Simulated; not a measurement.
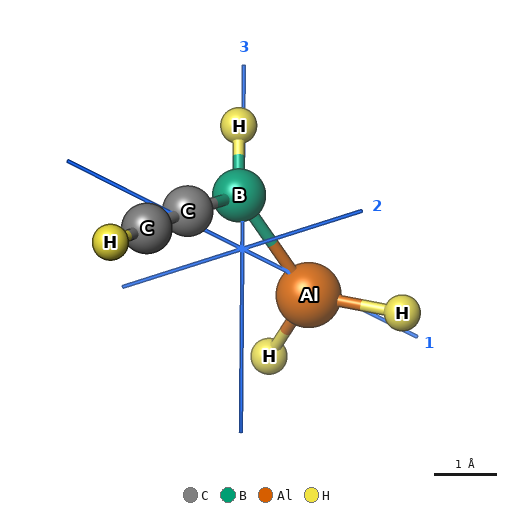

The three principal axes of inertia are drawn and numbered. Depth is shown by fading: the farther an atom, the more it takes the colour of the background. The geometry was computed by an optimisation with PBE-D4/def2-SVP. No frequency run is at hand to confirm it as a minimum. Masses are those of the most abundant isotopes; constants are for the rigid equilibrium geometry.

Which line is the a axis (least moment of inertia), which b and which c?

a is line 1, b is line 3, c is line 2; the moments are 24.2, 201, 217 u Å².

Classify the rotor and give the rotational constants (cm⁻¹).

An asymmetric top (Cs): A = 0.697, B = 0.0839, C = 0.0775 cm⁻¹. Ray's parameter κ is −0.98, close to the prolate limit.

The run behind this (8 atoms in its input) took 31 s of wall time on 2 threads of Arm Neoverse V2. The host was shared, so the time is rough. The program was a development build.
